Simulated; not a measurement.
## TePtSe monolayer, Janus: optical mode 4 E to A'' single part against strain, fitted and tested on a withheld row

System: TePtSe monolayer, Janus, 1 Pt, 1 Se and 1 Te in the cell. From the study “TePtSe monolayer, Janus: modes against uniaxial strain along a, the zigzag direction, with the width clamped”.

Method: DFT PBEsol, scalar-relativistic, plane waves, PAW; PAW set soft_1. Settings shared by all rows: cutoff 420 eV. The width is clamped, so the contraction across the strain that a free sheet shows is left out. These are harmonic frequencies at zero temperature: anharmonic shifts, linewidths and thermal expansion are left out. Spin-orbit coupling is left out, which can matter for the heavy elements here. The starting cell was built on a prototype and not taken from a measurement. The PAW files were made for PBE; the program adapts parts of them to the functional of the run, but their partial waves stay those of PBE, an approximation that was not tested in this session. Only the zone centre was solved, so an instability at another wavevector cannot show here.

Optical modes are counted from below at rest and tracked from member to member by their patterns, and modes that stay within 0.3 cm⁻¹ of each other stand once; the cell is clamped and the atoms are relaxed.

Computed values, one withheld:

| strain (%) | optical mode 4 E to A'' single part (cm⁻¹) |
| --- | --- |
| -3 | 207.04 |
| -2 | 204.53 |
| -1 | 201.66 |
| 0 | 198.49 |
| 1 | 195.03 |
| 2 | 191.30 |
| 3 | 187.36 |
| 4 | ? |
| 5 | 178.97 |

**Question.** Fit the rows given and predict the optical mode 4 E to A'' single part at strain = 4 %.

**Law.** A mode that keeps its pattern shifts smoothly with strain, linearly at first; a cubic holds the slope and its change. In symbols, ω = c0 + c1 x + c2 x² + c3 x³, x in %, with optical mode 4 E to A'' single part in cm⁻¹.

**Fit.** Least squares on 8 rows gives c0 = 198.487, c1 = -3.3292, c2 = -0.14286 and c3 = 0.0055914.

| strain (%) | computed | fit | computed − fit |
| --- | --- | --- | --- |
| -3 | 207.04 | 207.038 | 0.002 |
| -2 | 204.53 | 204.529 | 0.001 |
| -1 | 201.66 | 201.668 | -0.008 |
| 0 | 198.49 | 198.487 | 0.003 |
| 1 | 195.03 | 195.021 | 0.009 |
| 2 | 191.30 | 191.302 | -0.002 |
| 3 | 187.36 | 187.365 | -0.005 |
| 5 | 178.97 | 178.968 | 0.002 |

At zero strain the mode shifts by -3.33 cm⁻¹, or -1.68 %, for each percent of strain.

**Prediction.** At strain = 4 % the law predicts 183.242 cm⁻¹. The computed value is 183.23 cm⁻¹, 0.012 below the prediction (under 0.1 % of it). The row lies between fitted rows, so this is an interpolation. The miss is 2.5 times the rms residual of the fit, 0.005.

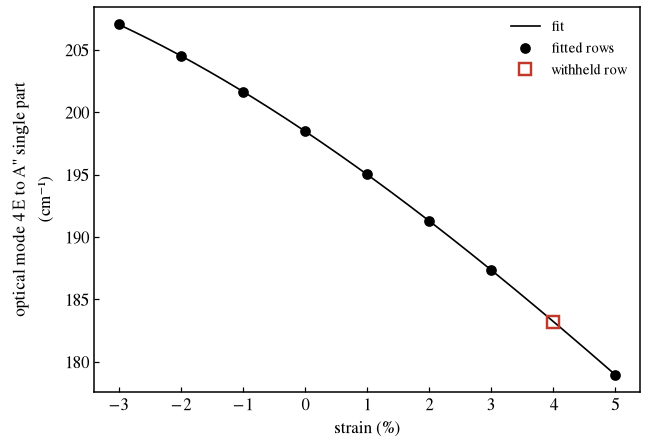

The rows, the fitted law and the withheld row.

Wall times in the study that this comes from, which may hold more runs than are used here (PBEsol, TePtSe, 3 atoms, cutoff 420 eV), all on 4 threads of Arm Neoverse V1, shared host:

| run | k-mesh | runs | wall time |
| --- | --- | --- | --- |
| cell relaxation | 6×6×1 | 1 | 19 s |
| cell relaxation | 9×9×1 | 2 | 25 to 28 s each |
| DFPT phonons | 9×9×1 | 9 | 81 s to 2 min each |
| relaxation of atoms | 9×9×1 | 8 | 41 to 57 s each |

[Hosts, paths, dates, database ids (printed as entryN), source tags and the programs' standing remarks are cut or masked in the printed files.]
